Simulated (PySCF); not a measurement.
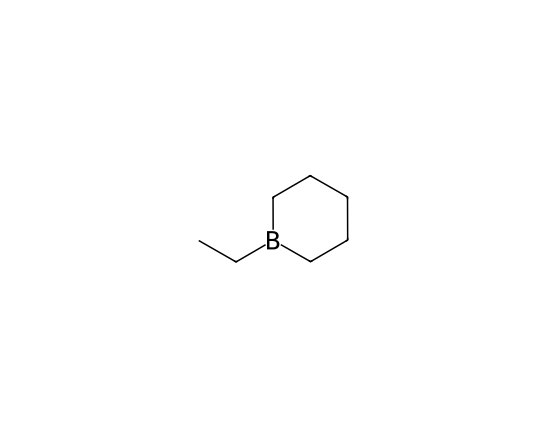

Skeletal drawing of a molecule.

> Transcribe the drawing into SMILES.

CCB1CCCCC1

> Give the formula, hydrogens included.

C7H15B.

> An optimisation with PBE0-D3(BJ)/def2-SVP gave a structure of which point group?

C1. Other conformers may differ.

More results for the same structure follow; atom numbers are the same in all pictures, views and colours differ. The computed structure is the end point of a PBE0-D3(BJ)/def2-SVP optimisation. No frequency run is at hand to confirm it as a minimum.

**Geometry**

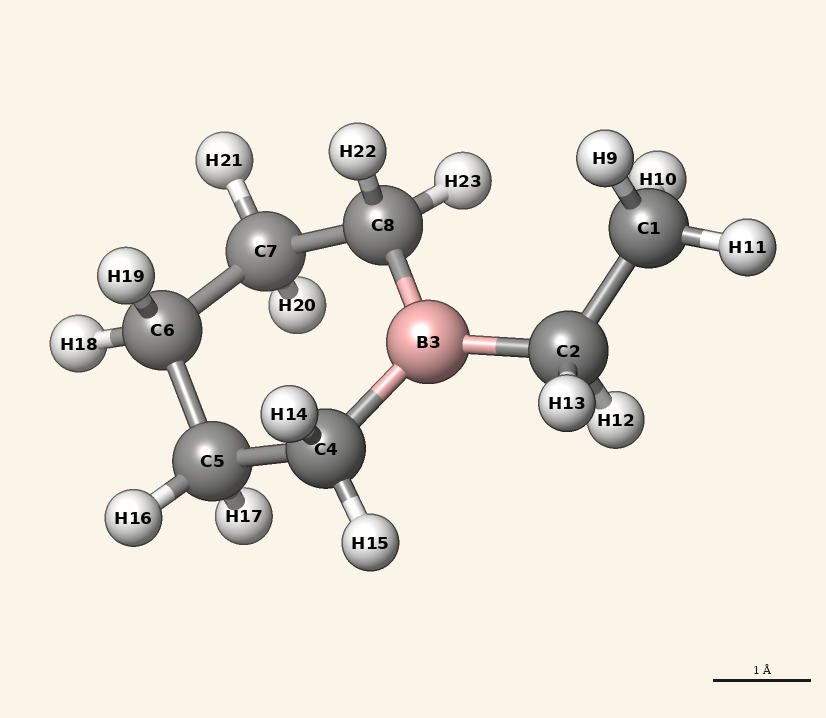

The atoms are numbered. No frequency run is at hand to confirm it as a minimum.

> Describe the coordination of atom 7.

C7 has 4 neighbours (C6 at 1.53, C8 at 1.53, H20 at 1.11, H21 at 1.10 Å); the arrangement is tetrahedral.

> What is the geometry at B3?

B3 has 3 neighbours (C2 at 1.57, C4 at 1.58, C8 at 1.57 Å); the arrangement is trigonal planar.

> Describe the coordination of atom 2.

C2 has 4 neighbours (C1 at 1.52, B3 at 1.57, H12 at 1.11, H13 at 1.11 Å); the arrangement is tetrahedral.

> What is the geometry at C5?

C5 has 4 neighbours (C4 at 1.53, C6 at 1.53, H16 at 1.10, H17 at 1.11 Å); the arrangement is tetrahedral.

> What is the dihedral angle C6–C7–C8–B3?

41° in size, that is gauche.

**Excitation**

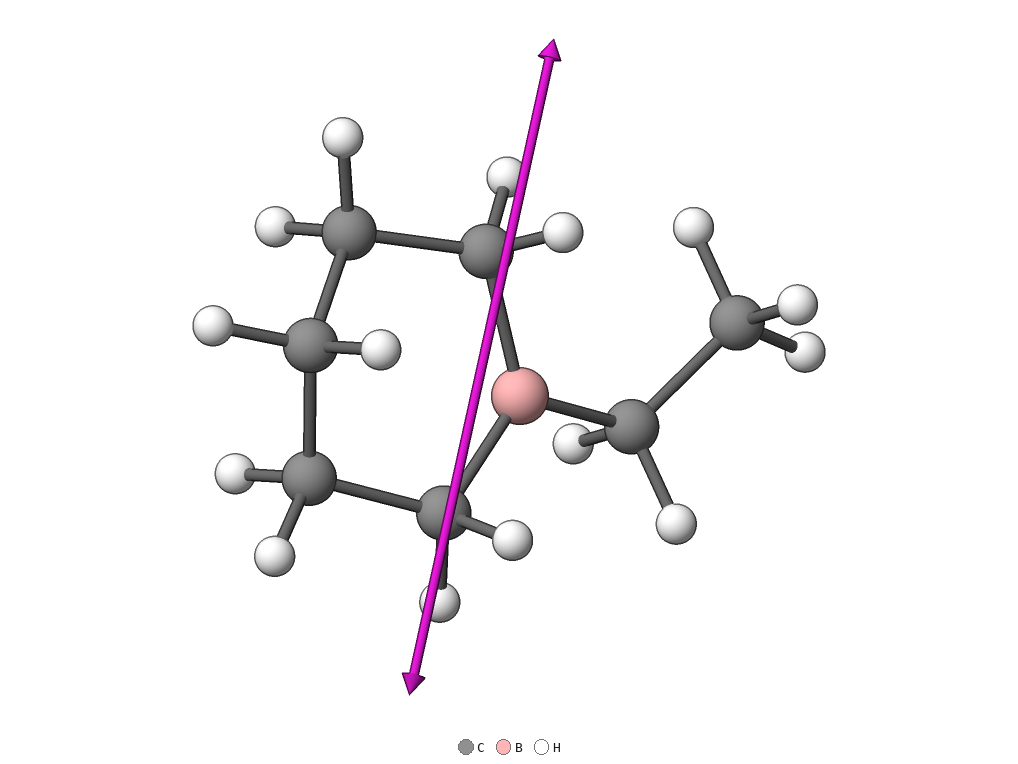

The double arrow shows the direction of the transition dipole to excited singlet state 7 (its length means nothing). No frequency run is at hand to confirm it as a minimum. Level of theory: TDDFT ωB97X-D/def2-SVPD, vertical, gas phase, core orbitals frozen in the response (PySCF 2.14.0).

> Give its energy, strength and character.

8.37 eV (148 nm), oscillator strength 0.038, mainly HOMO−4 → LUMO (weight 0.78); transition dipole 1.10 D.

**Ring current**

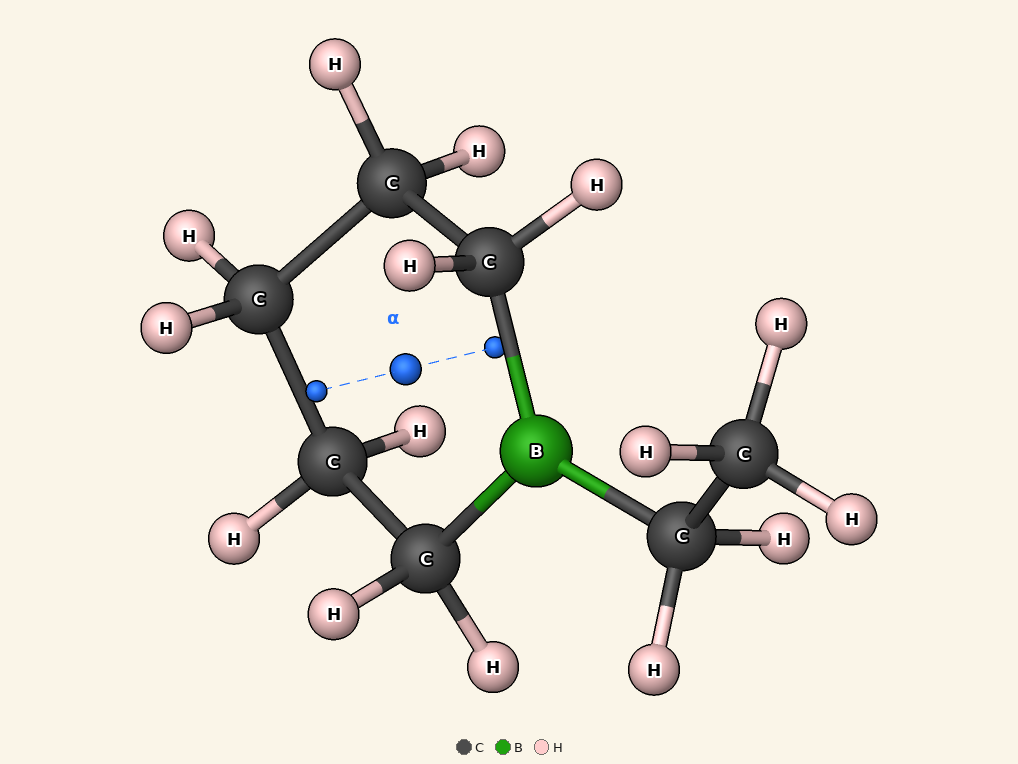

The small points mark where nucleus-independent chemical shifts (NICS) were computed: at the centre of each lettered ring and 1 Å above and below it. No frequency run is at hand to confirm it as a minimum. Properties computed with GIAO ωB97X-D/pcSseg-1 NMR shielding, non-relativistic, gas phase (PySCF 2.14.0).

Give NICS(0), NICS(1) and the out-of-plane component NICS(1)zz for each ring (means of the two sides).

```json
{"ring": "α", "members": "C5B", "NICS(0)": "1.5", "NICS(1)": "−1.2", "NICS(1)zz": "3.4"}
```

Values in ppm.

> What do the values say about the ring currents?

Ring α: weak, as in a non-aromatic ring. NICS is one index among several.

**NMR shielding**

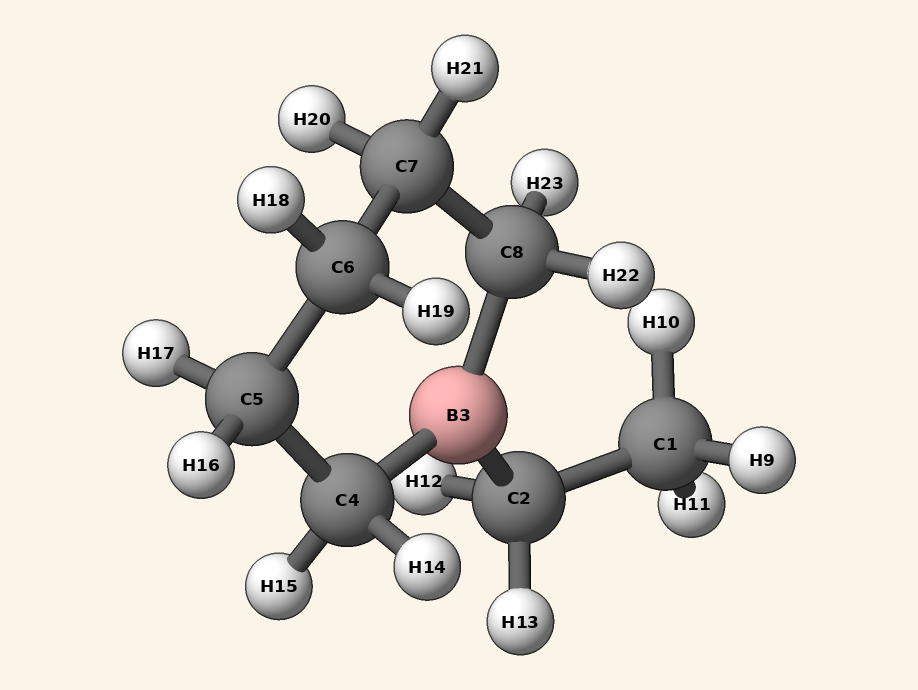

No frequency run is at hand to confirm it as a minimum. Method: GIAO ωB97X-D/pcSseg-1 NMR shielding, non-relativistic, gas phase (PySCF 2.14.0). Principal shieldings σ11 ≤ σ22 ≤ σ33, span Ω = σ33 − σ11, skew κ = 3(σiso − σ22)/Ω.

Give the shielding tensors of the B atoms.

| atom | σ11 | σ22 | σ33 | σiso | Ω | κ |
| --- | --- | --- | --- | --- | --- | --- |
| B3 | −35.6 | −25.9 | 119.8 | 19.4 | 155.4 | 0.88 |

Shieldings and span in ppm.

**Quadrupole coupling**

No frequency run is at hand to confirm it as a minimum. Electric field gradients from the ground-state density, PBE0/pcSseg-1 (PySCF 2.14.0), non-relativistic apart from any core potentials.

Give the largest field-gradient component, the quadrupole coupling constant and the asymmetry for 11B at B3 (Q = 40.59 mb), 2H at H9 (Q = 2.86 mb), 2H at H10 (Q = 2.86 mb).

```tsv
atom	V_zz (a.u.)	e²qQ/h (MHz)	η
B3	0.590	5.63	0.00
H9	0.291	0.196	0.02
H10	0.293	0.197	0.02
```

Wall-clock times with 23 atoms in the input: wB97X-D/pcSseg-1 NMR shielding, 69 s; PBE0/pcSseg-1 NMR shielding, 76 s; PBE0-D3(BJ)/def2-SVP geometry optimisation, 3 min; TDDFT wB97X-D/def2-SVPD, 7.8 min. They ran on one thread of Intel Xeon at 2.7 GHz. Each time covers all that its run computed. The hosts were shared, so the times are rough.
